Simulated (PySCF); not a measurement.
**C₂H₁₀N₂O₂Zr (SMILES C[O][Zr]([NH2])([NH2])[O]C): density, localisation and related maps**

Input file:

```
{"job": {"kind": "uv", "xc": "PBE0", "basis": "def2-SVPD", "ip": false, "nstates": 10}, "charge": 0, "multiplicity": 1}
Zr     0.450681     0.227977     0.254756
N      0.712202     0.925018     2.162180
H      1.401002     0.587512     2.831419
H      0.118389     1.602351     2.635439
N      2.238557     0.488551    -0.715078
H      2.619691    -0.103141    -1.449952
H      2.877582     1.268463    -0.577396
O     -0.981050     1.299222    -0.482568
C     -1.858320     1.982231    -1.300836
H     -1.335275     2.737966    -1.915891
H     -2.624929     2.509953    -0.704673
H     -2.387120     1.297272    -1.989157
O      0.073062    -1.665466     0.136195
C     -0.260422    -2.998213     0.266584
H      0.492870    -3.546164     0.862244
H     -0.327549    -3.490958    -0.720802
H     -1.237911    -3.123162     0.767785
```

Command:

```sh
OMP_NUM_THREADS=1 python probes_run.py task.json out
```

Geometry: PBE0-D3(BJ)/def2-SVP; core potentials replace the inner electrons of Zr.

Theory: PBE0/def2-SVPD, SCF density, gas phase, scalar-relativistic core potentials on the heavy atoms (PySCF).

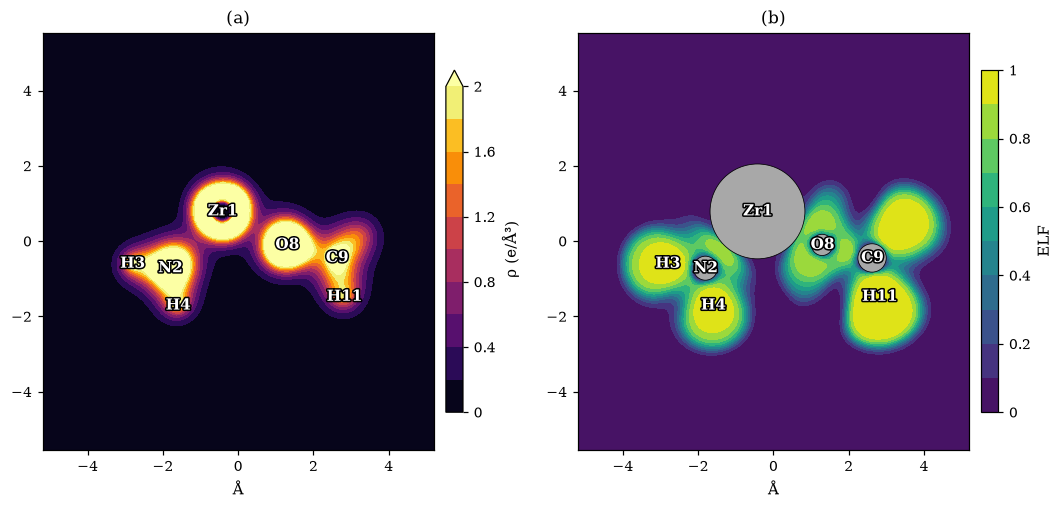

Figure 1. (a) electron density; (b) ELF on the plane of atoms Zr1, N2 and H3. Grey discs cover the atomic cores in the ELF map.

Q: What does the map show?

A: The section cuts through Zr, N, H, O and C sites.
C–O (1.38 Å): the density is about 2.2 e/Å³ at the midpoint, with its minimum of 1.8 e/Å³ about 0.5 Å from C; the ELF peaks at about 0.90 between the atoms (a polar covalent bond).
Zr–O (1.93 Å): ρ is about 0.86 e/Å³ halfway; the ELF peaks at about 0.80 in the valence shell of O, 0.5 Å from its nucleus, and drops to about 0.20 between the two atoms.
Zr–N (2.05 Å): the density is about 0.8 e/Å³ at the midpoint; the ELF peaks at about 0.90 in the valence shell of N, 0.6 Å from its nucleus, and drops to about 0.25 between the two atoms.
N–H (1.02 Å): ρ at the midpoint is about 2.7 e/Å³; the ELF climbs to about 1 towards the hydrogen, as it does in any bond to H; an ordinary covalent bond to hydrogen.
C–H (1.11 Å): ρ is about 1.9 e/Å³ halfway; the ELF climbs to about 1 towards the hydrogen; a covalent bond by its length.

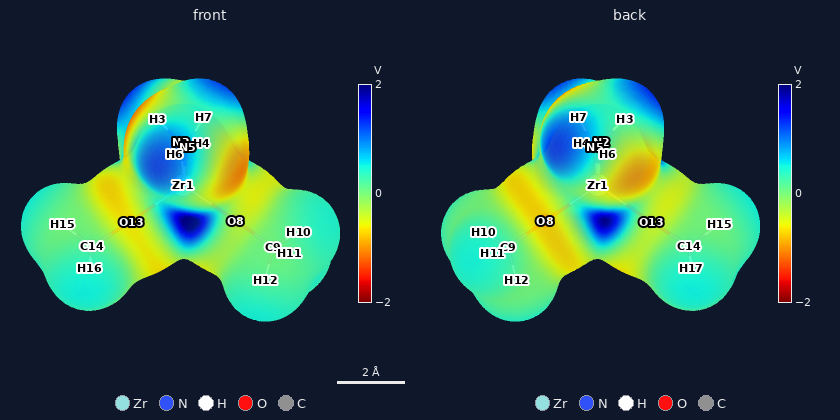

Figure 2. The molecular electrostatic potential painted on the density surface at 0.002 e/bohr³, seen from the front and from behind; red is negative and blue positive.

Q: Describe the electrostatic potential map.

A: The most negative region (about −1.1 V) lies over N2 and N5, the most positive (about +1.9 V) over Zr1.

Cost: the TDDFT PBE0/def2-SVPD run behind this (17 atoms in its input) took 2.6 min on one thread of AMD EPYC, with a peak memory of 1.2 GiB. The host was shared with other jobs, which can slow a run.
